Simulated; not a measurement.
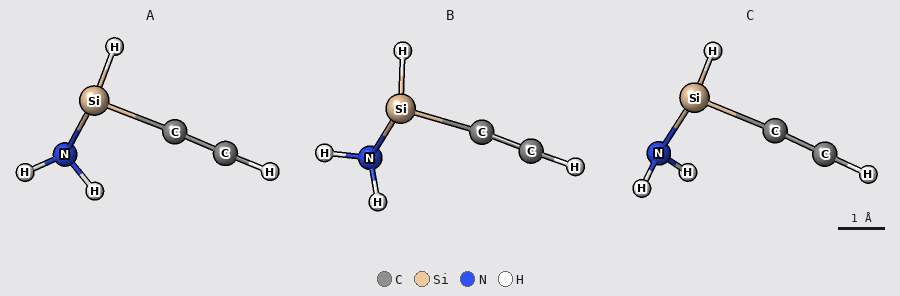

3 geometries from one relaxation of C₂H₄NSi (charge −1), in shuffled order. Style: ball-and-stick. Shown at a tilt.

The run was meant to prepare an end point of a later path (torsion) calculation, from a guessed geometry; whether the relaxed structure still is that end point isn't judged here.

Theory: RKS PBE0-D4/def2-SVP. Set-up: no spin polarisation; force threshold 0.015 eV/Å; at most 40 steps.

> Put them in the order of the run, from the start to the converged end.

B, A, C. They are steps 0, 7, 14, at +0.358 eV, +0.123 eV relative to the last. After 12 accepted moves (14 points after the start) the energy has fallen by 0.358 eV. The largest force component goes from 1.3 to 0.0043 eV/Å. The line search rejected the trial steps at points 4, 12 of the run, counted from 0. The atom that moves furthest after the best rigid fit is an H atom (1.16 Å). Largest moves by element: H 1.16 Å, N 0.31 Å, Si 0.28 Å, C 0.21 Å. Among the contacts that change: C–Si 1.863 → 1.925 Å, H–Si 1.515 → 1.547 Å, C–C 1.210 → 1.230 Å, C–H 1.062 → 1.074 Å. Bond angles that change, for instance: C–C–Si 161.7° → 173.5°, C–Si–H 101.2° → 93.5°, C–C–H 175.2° → 179.5°. Among other motions, groups turn about N–Si by about 95°. Cost: 37 s on 1 thread of Arm Neoverse V2 (shared host), peak memory 0.15 GiB.

Limits of the set-up: the basis has no diffuse functions, which an anion needs.
